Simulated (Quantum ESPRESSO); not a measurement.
# Atomic motion in the optical modes of SnI₂

SnI₂ in the cubic space group Fm3̄m; a = 7.690 Å. Drawn are two of the zone-centre modes. The arrows give direction and relative size of each atom's displacement. Modes computed with PBEsol in Quantum ESPRESSO, at the computed lattice constants.

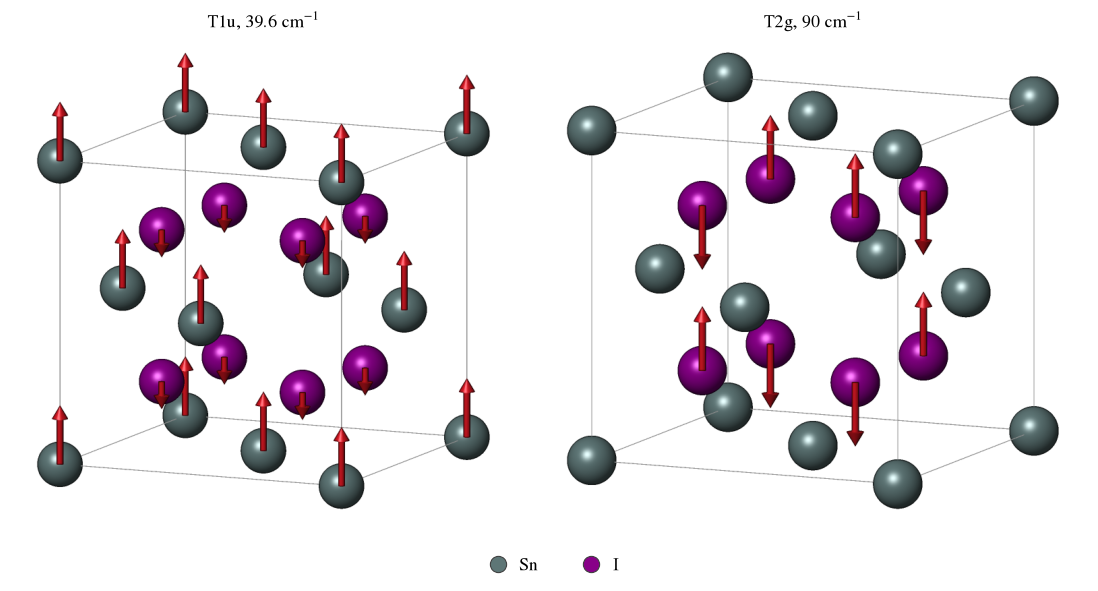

The T1u mode at 39.6 cm⁻¹ is threefold, so the motion can also point elsewhere; in it Sn has 68 % of the kinetic energy. It absorbs infrared light. The T2g mode at 90 cm⁻¹ is threefold, so the motion can also point elsewhere; in it only I atoms move. It absorbs no infrared light. The electric field that a polar vibration sets up near the zone centre splits off a longitudinal mode at a higher frequency, which isn't drawn here.

The structure was drawn up for calculations; no measured crystal of this kind stands behind it.

Measured cost of this study's runs, whether or not they are used above (PBEsol, SnI2, 3 atoms, k-mesh 6×6×6, cutoff 72 Ry), on shared hosts:

| program | run | hardware | wall time |
| --- | --- | --- | --- |
| Quantum ESPRESSO's pw.x | SCF | 4 MPI ranks of Arm Neoverse V1 | 18 s |
| Quantum ESPRESSO's ph.x | phonons by linear response | 4 MPI ranks of Arm Neoverse V1 | 6.5 min |
| Quantum ESPRESSO's dynmat.x | zone-centre modes, IR and Raman | 1 thread of Arm Neoverse V1 | 0.46 s |

Each time is that of one step. Some steps read the files of earlier runs, which need not all be listed here.

[This study's Quantum ESPRESSO runs used version 7.5.]
